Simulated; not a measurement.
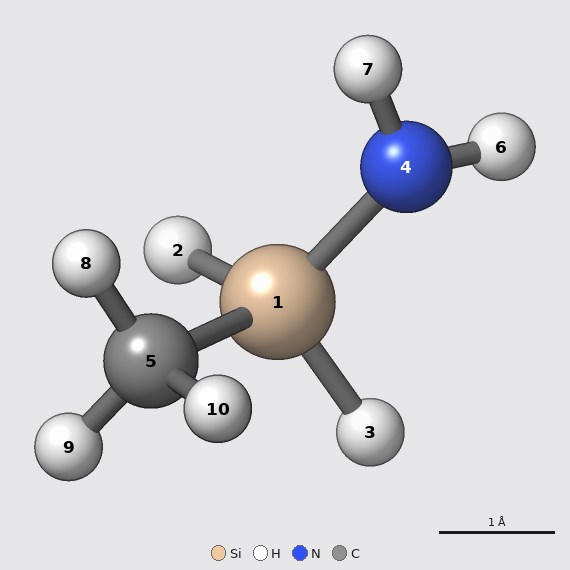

Atoms carry their numbers in the input. The computed structure is the end point of a PBE0-D4/def2-TZVP optimisation.

Estimate the angles H2–Si1–N4, H2–Si1–C5, H3–Si1–N4, H3–Si1–C5, N4–Si1–C5, Si1–N4–H6, Si1–N4–H7, Si1–C5–H8, Si1–C5–H9, Si1–C5–H10.

| angle | degrees |
| --- | --- |
| H2–Si1–N4 | 114.6 |
| H2–Si1–C5 | 107.9 |
| H3–Si1–N4 | 106.2 |
| H3–Si1–C5 | 111.7 |
| N4–Si1–C5 | 109.5 |
| Si1–N4–H6 | 119.0 |
| Si1–N4–H7 | 119.7 |
| Si1–C5–H8 | 110.9 |
| Si1–C5–H9 | 110.6 |
| Si1–C5–H10 | 110.9 |

Time and hardware: the PBE0-D4/def2-TZVP relaxation behind this (10 atoms in its input) took 7 s on 8 threads of Arm Neoverse V1. The host was shared with other jobs. The program was a development build.
